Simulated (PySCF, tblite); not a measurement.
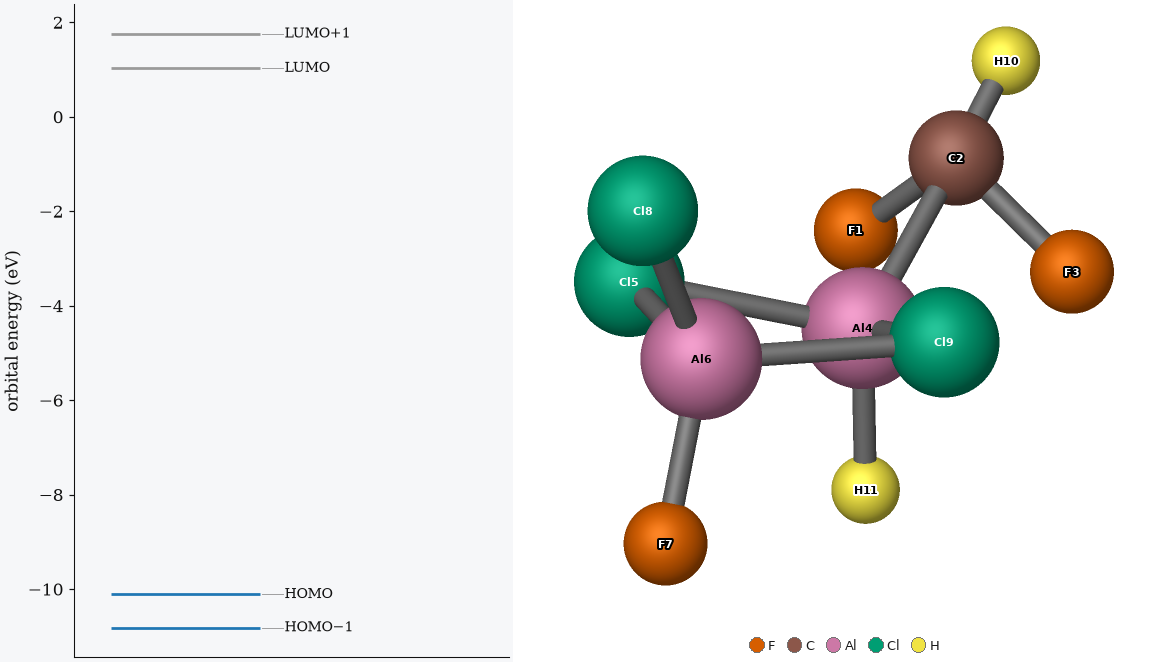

CH₂Al₂Cl₃F₃, SMILES F[CH](F)[Al@H-]1[Cl+][Al@@-]([F])([Cl])[Cl+]1, singlet. Kohn-Sham orbital energies near the frontier, ωB97X-D/def2-SVPD, PySCF 2.14.0, at a GFN2-xTB geometry (a minimum by its frequencies), isolated molecule; empty levels in grey, levels within 0.03 eV side by side.

> Where do the frontier orbitals lie?

HOMO at −10.11 eV, LUMO at 1.03 eV, 11.14 eV apart.

> List the levels with the atoms that carry most of them (a dash for levels above zero or within 0.03 eV of another, where shares mean little).

| orbital | energy (eV) | Löwdin shares |
| --- | --- | --- |
| LUMO+1 | 1.75 | – |
| LUMO | 1.03 | – |
| HOMO | −10.11 | C2 43 %, F3/F1 17 % each |
| HOMO−1 | −10.82 | H11 41 %, Al4 28 %, Cl9/Cl5 10 % each |

Known limits of this run: the tight-binding geometry is rougher than a DFT one and adds to the error; one conformer of a flexible molecule; empty levels above zero depend strongly on the basis.

Wall time with 11 atoms in the input: TDDFT wB97X-D/def2-SVPD in PySCF, 2.1 min, on one thread of Arm Neoverse N1. Time covers all that its run computed. The hosts were shared, so the times are rough.
